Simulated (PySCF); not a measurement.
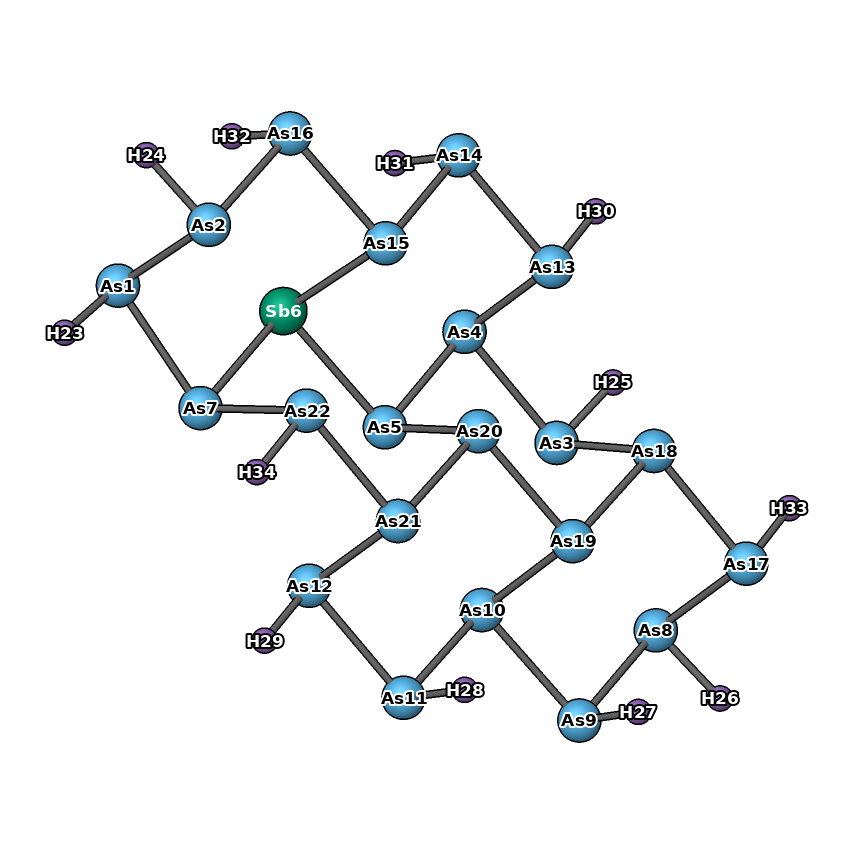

The questions are on ESP-fitted charges. Computed geometry: GFN1-xTB optimisation. No frequency run is at hand to confirm it as a minimum. Properties computed with PBE/def2-SVP, gas phase, core potentials on Sb (PySCF 2.14.0).

List the ESP-fitted charges.

```tsv
atom	value (e)
As1	−0.13
As2	−0.09
As3	−0.12
As4	−0.05
As5	0.07
Sb6	0.00
As7	−0.01
As8	−0.09
As9	−0.08
As10	0.08
As11	−0.06
As12	−0.11
As13	−0.13
As14	−0.05
As15	0.05
As16	−0.08
As17	−0.12
As18	0.01
As19	−0.08
As20	0.09
As21	−0.05
As22	−0.09
H23	0.10
H24	0.10
H25	0.10
H26	0.10
H27	0.08
H28	0.06
H29	0.09
H30	0.10
H31	0.05
H32	0.07
H33	0.10
H34	0.09
```

The geometry is semi-empirical. Around As, Sb such bond lengths and angles can be off by a tenth of an ångström or more and by several degrees, and values that hang on the shape move with them.

The TDDFT PBE/def2-SVP run behind this (34 atoms in its input) took 5.1 min of wall time on 2 threads of Arm Neoverse N1, with a peak memory of 1.7 GiB. The host was shared with other jobs.
